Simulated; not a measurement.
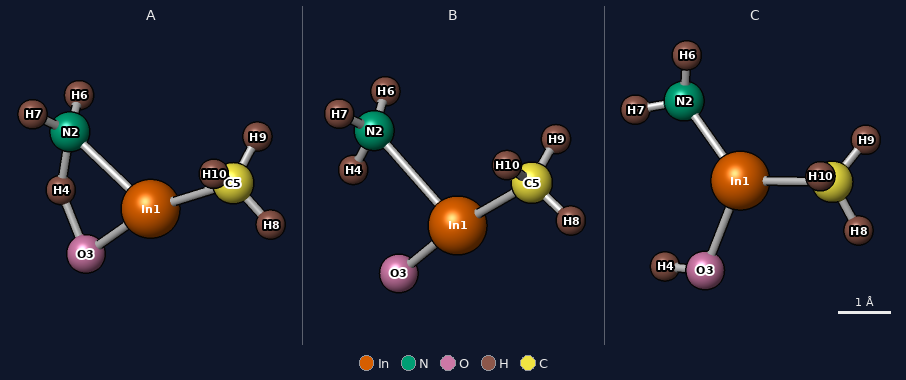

Three geometries of CH6InNO: a saddle point and the two minima that it joins, in shuffled order. The picture is a ball-and-stick view, seen at a tilt. Sticks join atoms that are closer than about 1.2 times the sum of their covalent radii (a little more with hydrogen).

Stationary points at PBE0-D4/def2-TZVP, single-point energies with CCSD(T)/CBS, BHLYP-D4, B2PLYP, wB97M-V, CAM-B3LYP-D4, BLYP-D4 (def2-TZVPP where no basis is named). The energies are electronic, without zero-point or thermal terms, and both ends are the minima reached downhill from the saddle, with any fragments still in contact. CCSD(T)/CBS stands for a frozen-core estimate: MP2 correlation extrapolated from def2-TZVPP and def2-QZVPP, CCSD(T) minus MP2 from the smaller set. Elements past krypton carry the basis set's effective core potentials.

Identify the saddle point and describe the reaction.

Frame A is the saddle point. Counted by bonded pieces, C holds CH₆InNO and B holds CH₃InO + NH₃. From C over the saddle to B, a bond forms: N2–H4 (3.29 → 1.23 → 1.03 Å). Bonds break: In1–N2 (2.02 → 2.28 → 2.52 Å), O3–H4 (0.96 → 1.34 → 2.21 Å). The saddle has one imaginary mode, 1257i cm⁻¹. With CCSD(T)/CBS the barrier is 38.4 kcal/mol from C and 8.1 kcal/mol from B, and B lies 30.3 kcal/mol above C.

| level | barrier from C (kcal/mol) | barrier from B (kcal/mol) | B less C (kcal/mol) |
| --- | --- | --- | --- |
| CCSD(T)/CBS | 38.4 | 8.1 | 30.3 |
| BHLYP-D4 | 44.1 | 8.7 | 35.4 |
| B2PLYP | 35.7 | 8.9 | 26.8 |
| wB97M-V | 39.9 | 7.1 | 32.8 |
| CAM-B3LYP-D4 | 39.0 | 7.3 | 31.7 |
| BLYP-D4 | 30.8 | 9.2 | 21.5 |

Against CCSD(T)/CBS, CAM-B3LYP-D4 comes closest on the barrier from C (+0.7 kcal/mol) and BLYP-D4 misses most (−7.6 kcal/mol). The T1 diagnostic reaches 0.023, so the single-reference result is less sure there.

Time and hardware: 18 of the runs behind this (inputs of 10 atoms) took 1.6 s to 2 min of wall time each (median 3.3 s), on 4 threads of Arm Neoverse V1. Among them: BLYP-D4/def2-TZVPP (3 runs), 1.6 s each; BHLYP-D4/def2-TZVPP (3 runs), 1.9 to 2.2 s each; CAM-B3LYP-D4/def2-TZVPP (3 runs), 2.4 s each; wB97M-V/def2-TZVPP (3 runs), 7 s each; PBE0-D4/def2-TZVP vibrational analysis (3 runs), 1.9 to 2 min each. Launch command: `dft run in.yaml --threads 4 --pin off --events-out ev --progress --plain --max-ram 9574MiB`. This isn't a like-for-like benchmark. The hosts were shared, and the program was a development build.
